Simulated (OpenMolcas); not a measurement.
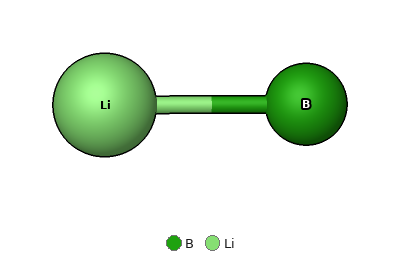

Figure 1. The molecule at the reference distance of 2.133 Å.

## Relativistic diatomic calculation for BLi (part 1 of 2)

BLi. Computed at this level: SA-CASSCF(4,8)/XMS-CASPT2 + RASSI spin-orbit (X2C scalar, AMFI), ANO-RCC-VTZP (OpenMolcas).

**The input**
```
&GATEWAY
Coord
2
angstrom
B 0.0 0.0 0.0
Li 0.0 0.0 2.1330
Basis=ANO-RCC-VTZP
Group=XY
RX2C
AMFI
ANGMom
0.0 0.0 0.0
RICD
&SEWARD
&GUESSORB
&RASSCF
FileOrb=$CurrDir/o32.orb
Symmetry=2
Spin=3
nActEl=4 0 0
Inactive=2 0
RAS2=4 4
CIRoot=6 6 1
Linear
Iterations=120 100
OrbListing=Nothing
PRWF=0.15
>>COPY $Project.RasOrb $CurrDir/o32.orb
>>COPY $Project.rasscf.h5 $CurrDir/r32.h5
&CASPT2
XMultistate=all
Imaginary=0.2
IPEA=0.25
MaxIter=40
>>COPY $Project.JobMix JOB001
&RASSCF
FileOrb=$CurrDir/o11.orb
Symmetry=1
Spin=1
nActEl=4 0 0
Inactive=2 0
RAS2=4 4
CIRoot=6 6 1
Linear
Iterations=120 100
OrbListing=Nothing
PRWF=0.15
>>COPY $Project.RasOrb $CurrDir/o11.orb
>>COPY $Project.rasscf.h5 $CurrDir/r11.h5
&CASPT2
XMultistate=all
Imaginary=0.2
IPEA=0.25
MaxIter=40
>>COPY $Project.JobMix JOB002
&RASSCF
CIOnly
FileOrb=$CurrDir/ref.orb
Symmetry=1
Spin=3
nActEl=4 0 0
Inactive=2 0
RAS2=4 4
CIRoot=5 5 1
Linear
Iterations=120 100
OrbListing=Nothing
PRWF=0.15
>>COPY $Project.RasOrb $CurrDir/o31.orb
>>COPY $Project.rasscf.h5 $CurrDir/r31.h5
&CASPT2
XMultistate=all
Imaginary=0.2
IPEA=0.25
MaxIter=40
>>COPY $Project.JobMix JOB003
&RASSCF
CIOnly
FileOrb=$CurrDir/ref.orb
Symmetry=2
Spin=1
nActEl=4 0 0
Inactive=2 0
RAS2=4 4
CIRoot=4 4 1
Linear
Iterations=120 100
OrbListing=Nothing
PRWF=0.15
>>COPY $Project.RasOrb $CurrDir/o12.orb
>>COPY $Project.rasscf.h5 $CurrDir/r12.h5
&CASPT2
XMultistate=all
Imaginary=0.2
IPEA=0.25
MaxIter=40
>>COPY $Project.JobMix JOB004
&RASSCF
CIOnly
FileOrb=$CurrDir/ref.orb
Symmetry=1
Spin=5
nActEl=4 0 0
Inactive=2 0
RAS2=4 4
CIRoot=1 1 1
Linear
Iterations=120 100
OrbListing=Nothing
PRWF=0.15
>>COPY $Project.RasOrb $CurrDir/o51.orb
>>COPY $Project.rasscf.h5 $CurrDir/r51.h5
&CASPT2
XMultistate=all
Imaginary=0.2
IPEA=0.25
MaxIter=40
>>COPY $Project.JobMix JOB005
&RASSI
Nr of JobIphs=5 6 6 5 4 1
1 2 3 4 5 6
1 2 3 4 5 6
1 2 3 4 5
1 2 3 4
1
SpinOrbit
EJob
Omega
MEES
MESO
Properties=4
'AngMom' 3 'Mltpl  1' 1 'Mltpl  1' 2 'Mltpl  1' 3
Thrs=1.0d-4
>>COPY $Project.rassi.h5 $CurrDir/so.h5
```

The first orbital files come from an earlier step.

Hardware: 1 CPU thread, shared host.

Run as:
```bash
pymolcas m.inp (one call a module block, same work directory)
```

**Output (extracts)**
```
++    Wave function specifications:
      Number of closed shell electrons           4
      Number of electrons in active shells       4
      Number of inactive orbitals                2
      Number of active orbitals                  8
      Number of secondary orbitals              50
      Spin quantum number                      1.0
      State symmetry                             2
++    Orbital specifications:
      Symmetry species                           1   2
                                                 a   b
      Frozen orbitals                            0   0
      Inactive orbitals                          2   0
      Active orbitals                            4   4
      RAS2 orbitals                              4   4
      Secondary orbitals                        26  24
      Number of basis functions                 32  28
      printout of CI-coefficients larger than  0.15 for root  1
      energy=     -32.023706
      conf/sym  1111 2222     Coeff  Weight
            25  u020 u000  -0.18616 0.03466
            29  0u20 u000   0.91505 0.83732
            31  0u20 00u0  -0.25423 0.06463
      printout of CI-coefficients larger than  0.15 for root  2
      energy=     -32.023706
      conf/sym  1111 2222     Coeff  Weight
            26  u020 0u00  -0.18616 0.03466
            30  0u20 0u00   0.91505 0.83732
            32  0u20 000u  -0.25423 0.06463
      printout of CI-coefficients larger than  0.15 for root  3
      energy=     -31.962506
      conf/sym  1111 2222     Coeff  Weight
            25  u020 u000   0.93125 0.86723
            31  0u20 00u0  -0.18320 0.03356
      printout of CI-coefficients larger than  0.15 for root  4
      energy=     -31.962506
      conf/sym  1111 2222     Coeff  Weight
            26  u020 0u00   0.93125 0.86723
            32  0u20 000u  -0.18320 0.03356
      printout of CI-coefficients larger than  0.15 for root  5
      energy=     -31.917807
      conf/sym  1111 2222     Coeff  Weight
            17  02u0 u000  -0.24665 0.06084
            29  0u20 u000   0.23820 0.05674
            31  0u20 00u0   0.87591 0.76722
      printout of CI-coefficients larger than  0.15 for root  6
      energy=     -31.917807
      conf/sym  1111 2222     Coeff  Weight
            18  02u0 0u00  -0.24665 0.06084
            30  0u20 0u00   0.23820 0.05674
            32  0u20 000u   0.87591 0.76722
      Natural orbitals and occupation numbers for root  1
      sym 1:   0.028705   0.987930   1.921434   0.003127
      sym 2:   0.986354   0.045904   0.024149   0.002398
      Natural orbitals and occupation numbers for root  2
      sym 1:   0.028705   0.987930   1.921434   0.003127
      sym 2:   0.045904   0.986354   0.002398   0.024149
      Natural orbitals and occupation numbers for root  3
      sym 1:   0.956502   0.101802   1.885804   0.006677
      sym 2:   0.963102   0.045193   0.040272   0.000649
      Natural orbitals and occupation numbers for root  4
      sym 1:   0.956502   0.101802   1.885804   0.006677
      sym 2:   0.045193   0.963102   0.000649   0.040272
      Natural orbitals and occupation numbers for root  5
      sym 1:   0.068748   1.032915   1.807773   0.011271
      sym 2:   0.150010   0.041532   0.885742   0.002009
      Natural orbitals and occupation numbers for root  6
      sym 1:   0.068748   1.032915   1.807773   0.011271
      sym 2:   0.041532   0.150010   0.002009   0.885742
      RASSCF energy for state  6                    -31.91780746
::    RASSCF root number  1 Total energy:    -32.02370563
::    RASSCF root number  2 Total energy:    -32.02370563
::    RASSCF root number  3 Total energy:    -31.96250569
::    RASSCF root number  4 Total energy:    -31.96250569
::    RASSCF root number  5 Total energy:    -31.91780746
::    RASSCF root number  6 Total energy:    -31.91780746
      Von Neumann Entropy (Root   1) =  1.37712
++    Wave function specifications:
      Number of closed shell electrons           0
      Number of electrons in active shells       4
      Number of inactive orbitals                0
      Number of active orbitals                  8
      Number of secondary orbitals              50
      Spin quantum number                      1.0
      State symmetry                             2
      Number of CSFs                           192
      Number of CASSCF root(s) available         6
      CASPT2 state passed to geometry opt.       6
      A file JOBMIX will be created
      This is a MULTI-STATE CASSCF reference
      Number of CI roots used                    6
      These are:                                 1   2   3   4   5   6
      Off-diagonal elements of Heff are computed
  FINAL CASPT2 RESULT:
      Reference energy:         -32.0237056326
      E2 (Non-variational):      -0.0453000403
      Shift correction:          -0.0015914654
      E2 (Variational):          -0.0468915057
      Total energy:             -32.0705971382
      Reference weight:           0.96841
  FINAL CASPT2 RESULT:
      Reference energy:         -32.0237056310
      E2 (Non-variational):      -0.0453000362
      Shift correction:          -0.0015914655
      E2 (Variational):          -0.0468915017
      Total energy:             -32.0705971327
      Reference weight:           0.96841
  FINAL CASPT2 RESULT:
      Reference energy:         -31.9625056879
      E2 (Non-variational):      -0.0332404320
      Shift correction:          -0.0008667208
      E2 (Variational):          -0.0341071529
      Total energy:             -31.9966128408
      Reference weight:           0.97880
  FINAL CASPT2 RESULT:
      Reference energy:         -31.9625056874
      E2 (Non-variational):      -0.0332404266
      Shift correction:          -0.0008667203
      E2 (Variational):          -0.0341071468
      Total energy:             -31.9966128342
      Reference weight:           0.97880
  FINAL CASPT2 RESULT:
      Reference energy:         -31.9178074621
      E2 (Non-variational):      -0.0395159297
      Shift correction:          -0.0015642684
      E2 (Variational):          -0.0410801981
      Total energy:             -31.9588876603
      Reference weight:           0.97244
  FINAL CASPT2 RESULT:
      Reference energy:         -31.9178074609
      E2 (Non-variational):      -0.0395159276
      Shift correction:          -0.0015642678
      E2 (Variational):          -0.0410801954
      Total energy:             -31.9588876563
      Reference weight:           0.97244
       Total XMS-CASPT2 energies:
::    XMS-CASPT2 Root  1     Total energy:    -32.07380275
::    XMS-CASPT2 Root  2     Total energy:    -32.07380274
::    XMS-CASPT2 Root  3     Total energy:    -31.99750837
::    XMS-CASPT2 Root  4     Total energy:    -31.99750836
::    XMS-CASPT2 Root  5     Total energy:    -31.95478652
::    XMS-CASPT2 Root  6     Total energy:    -31.95478652
++    Wave function specifications:
      Number of closed shell electrons           4
      Number of electrons in active shells       4
      Number of inactive orbitals                2
      Number of active orbitals                  8
      Number of secondary orbitals              50
      Spin quantum number                      0.0
      State symmetry                             1
      printout of CI-coefficients larger than  0.15 for root  1
      energy=     -32.014421
      conf/sym  1111 2222     Coeff  Weight
             6  0220 0000   0.68076 0.46344
            14  0u2d 0000   0.59636 0.35564
            71  0020 2000  -0.23721 0.05627
            73  0020 0200  -0.23719 0.05626
      printout of CI-coefficients larger than  0.15 for root  2
      energy=     -31.985016
      conf/sym  1111 2222     Coeff  Weight
            71  0020 2000  -0.67366 0.45382
            73  0020 0200   0.67359 0.45373
      printout of CI-coefficients larger than  0.15 for root  3
      energy=     -31.985016
      conf/sym  1111 2222     Coeff  Weight
            42  0200 ud00  -0.15937 0.02540
            72  0020 ud00   0.95266 0.90755
            79  0020 00ud  -0.19190 0.03682
      printout of CI-coefficients larger than  0.15 for root  4
      energy=     -31.973435
      conf/sym  1111 2222     Coeff  Weight
            14  0u2d 0000   0.39004 0.15213
            71  0020 2000   0.59942 0.35930
            73  0020 0200   0.59950 0.35941
      printout of CI-coefficients larger than  0.15 for root  5
      energy=     -31.952677
      conf/sym  1111 2222     Coeff  Weight
             6  0220 0000  -0.67333 0.45338
            14  0u2d 0000   0.64782 0.41967
      printout of CI-coefficients larger than  0.15 for root  6
      energy=     -31.904276
      conf/sym  1111 2222     Coeff  Weight
            75  0020 0ud0   0.67878 0.46074
            77  0020 u00d  -0.67886 0.46085
      Natural orbitals and occupation numbers for root  1
      sym 1:   0.006432   1.632482   1.901757   0.112653
      sym 2:   0.155664   0.155643   0.017685   0.017683
      Natural orbitals and occupation numbers for root  2
      sym 1:   0.011819   0.062446   1.906832   0.000079
      sym 2:   0.956725   0.956523   0.052791   0.052785
      Natural orbitals and occupation numbers for root  3
      sym 1:   0.011819   0.062446   1.906832   0.000079
      sym 2:   0.956624   0.956624   0.052788   0.052788
      Natural orbitals and occupation numbers for root  4
      sym 1:   0.010582   0.248901   1.872391   0.148938
      sym 2:   0.802583   0.802797   0.056895   0.056911
      Natural orbitals and occupation numbers for root  5
      sym 1:   0.019100   1.737576   1.887326   0.137152
      sym 2:   0.092281   0.092279   0.017142   0.017144
      Natural orbitals and occupation numbers for root  6
      sym 1:   0.011400   0.077595   1.875330   0.000351
      sym 2:   0.527931   0.527835   0.489730   0.489828
      RASSCF energy for state  6                    -31.90427561
::    RASSCF root number  1 Total energy:    -32.01442113
::    RASSCF root number  2 Total energy:    -31.98501645
::    RASSCF root number  3 Total energy:    -31.98501645
::    RASSCF root number  4 Total energy:    -31.97343479
::    RASSCF root number  5 Total energy:    -31.95267660
::    RASSCF root number  6 Total energy:    -31.90427561
      Von Neumann Entropy (Root   1) =  1.26258
++    Wave function specifications:
      Number of closed shell electrons           0
      Number of electrons in active shells       4
      Number of inactive orbitals                0
      Number of active orbitals                  8
      Number of secondary orbitals              50
      Spin quantum number                      0.0
      State symmetry                             1
      Number of CSFs                           176
      Number of CASSCF root(s) available         6
      CASPT2 state passed to geometry opt.       6
      A file JOBMIX will be created
      This is a MULTI-STATE CASSCF reference
      Number of CI roots used                    6
      These are:                                 1   2   3   4   5   6
      Off-diagonal elements of Heff are computed
  FINAL CASPT2 RESULT:
      Reference energy:         -32.0144211340
      E2 (Non-variational):      -0.0504832488
      Shift correction:          -0.0021971929
      E2 (Variational):          -0.0526804417
      Total energy:             -32.0671015757
      Reference weight:           0.96327
  FINAL CASPT2 RESULT:
      Reference energy:         -31.9850164502
      E2 (Non-variational):      -0.0451321485
      Shift correction:          -0.0012626579
      E2 (Variational):          -0.0463948064
      Total energy:             -32.0314112567
      Reference weight:           0.96949
  FINAL CASPT2 RESULT:
      Reference energy:         -31.9850164502
      E2 (Non-variational):      -0.0450196357
      Shift correction:          -0.0012460759
      E2 (Variational):          -0.0462657116
      Total energy:             -32.0312821618
      Reference weight:           0.96968
  FINAL CASPT2 RESULT:
      Reference energy:         -31.9734347938
      E2 (Non-variational):      -0.0390467415
      Shift correction:          -0.0013756386
      E2 (Variational):          -0.0404223801
      Total energy:             -32.0138571739
      Reference weight:           0.97364
  FINAL CASPT2 RESULT:
      Reference energy:         -31.9526766018
      E2 (Non-variational):      -0.0399850423
      Shift correction:          -0.0016362780
      E2 (Variational):          -0.0416213203
      Total energy:             -31.9942979220
      Reference weight:           0.97248
  FINAL CASPT2 RESULT:
      Reference energy:         -31.9042756078
      E2 (Non-variational):      -0.0385558522
      Shift correction:          -0.0015825503
      E2 (Variational):          -0.0401384025
      Total energy:             -31.9444140103
      Reference weight:           0.97146
       Total XMS-CASPT2 energies:
::    XMS-CASPT2 Root  1     Total energy:    -32.06314959
::    XMS-CASPT2 Root  2     Total energy:    -32.03141126
::    XMS-CASPT2 Root  3     Total energy:    -32.03128216
::    XMS-CASPT2 Root  4     Total energy:    -32.01403044
::    XMS-CASPT2 Root  5     Total energy:    -31.99807664
::    XMS-CASPT2 Root  6     Total energy:    -31.94441401
++    Wave function specifications:
      Number of closed shell electrons           4
      Number of electrons in active shells       4
      Number of inactive orbitals                2
      Number of active orbitals                  8
      Number of secondary orbitals              50
      Spin quantum number                      1.0
      State symmetry                             1
      printout of CI-coefficients larger than  0.15 for root  1
      energy=     -32.000044
      conf/sym  1111 2222     Coeff  Weight
            46  0020 uu00  -0.89756 0.80562
            48  0020 0uu0  -0.25780 0.06646
            49  0020 u00u   0.25780 0.06646
      printout of CI-coefficients larger than  0.15 for root  2
      energy=     -31.987617
      conf/sym  1111 2222     Coeff  Weight
             3  uu20 0000  -0.96592 0.93300
      printout of CI-coefficients larger than  0.15 for root  3
      energy=     -31.909524
      conf/sym  1111 2222     Coeff  Weight
            48  0020 0uu0  -0.67409 0.45440
            49  0020 u00u  -0.67409 0.45440
      printout of CI-coefficients larger than  0.15 for root  4
      energy=     -31.909524
      conf/sym  1111 2222     Coeff  Weight
            47  0020 u0u0  -0.67409 0.45440
            50  0020 0u0u   0.67409 0.45440
      printout of CI-coefficients larger than  0.15 for root  5
      energy=     -31.906499
      conf/sym  1111 2222     Coeff  Weight
            47  0020 u0u0  -0.67374 0.45392
            50  0020 0u0u  -0.67374 0.45392
      Natural orbitals and occupation numbers for root  1
      sym 1:   0.000395   0.063252   1.910188   0.014141
      sym 2:   0.980266   0.980266   0.025745   0.025745
      Natural orbitals and occupation numbers for root  2
      sym 1:   0.997155   0.993023   1.899922   0.006172
      sym 2:   0.049167   0.049167   0.002697   0.002697
      Natural orbitals and occupation numbers for root  3
      sym 1:   0.006891   0.079044   1.872429   0.000470
      sym 2:   0.531304   0.531304   0.489279   0.489279
      Natural orbitals and occupation numbers for root  4
      sym 1:   0.006891   0.079044   1.872429   0.000470
      sym 2:   0.531304   0.531304   0.489279   0.489279
      Natural orbitals and occupation numbers for root  5
      sym 1:   0.008763   0.076888   1.870640   0.001582
      sym 2:   0.531415   0.531415   0.489648   0.489648
      RASSCF energy for state  5                    -31.90649864
::    RASSCF root number  1 Total energy:    -32.00004419
::    RASSCF root number  2 Total energy:    -31.98761692
::    RASSCF root number  3 Total energy:    -31.90952385
::    RASSCF root number  4 Total energy:    -31.90952385
::    RASSCF root number  5 Total energy:    -31.90649864
 SPIN-FREE ENERGIES:
  (Shifted by EMIN (a.u.) =        -32.0738027527)
 SF State       Relative EMIN(au)   Rel lowest level(eV)    D:o, cm**(-1)      Abs_M
     1             0.0000000000        0.0000000000              0.0000         1.0
     2             0.0000000087        0.0000002378              0.0019         1.0
     7             0.0106531607        0.2898872695           2338.0985         0.0
    13             0.0202872898        0.5520452775           4452.5454         0.0
    18             0.0323284146        0.8797009757           7095.2669         1.0
    19             0.0323284185        0.8797010813           7095.2677         1.0
     8             0.0423914961        1.1535313732           9303.8580         2.0
     9             0.0425205908        1.1570442208           9332.1910         2.0
    14             0.0521135930        1.4180831091          11437.6116         0.0
    10             0.0597723118        1.6264874622          13118.5061         0.0
    11             0.0757261141        2.0606125386          16619.9610         0.0
     3             0.0762943859        2.0760760021          16744.6822         1.0
     4             0.0762943943        2.0760762320          16744.6841         1.0
    20             0.0769128701        2.0929058169          16880.4238         1.0
    21             0.0769128728        2.0929058900          16880.4244         1.0
    22             0.1052104059        2.8629209926          23091.0151         0.0
     5             0.1190162319        3.2385966551          26121.0436         1.0
     6             0.1190162330        3.2385966860          26121.0439         1.0
    12             0.1293887425        3.5208470469          28397.5466         0.0
    15             0.1296585194        3.5281880527          28456.7558         2.0
    16             0.1296976116        3.5292518048          28465.3355         2.0
    17             0.1327414992        3.6120802062          29133.3916         0.0
```

(Continued in part 2.) Outcome of the run: converged; components of a degenerate state are split by 28 cm⁻¹.

Timing: the OpenMolcas run behind this (2 atoms in its input) took 28 s of wall time on one thread (processor not recorded).
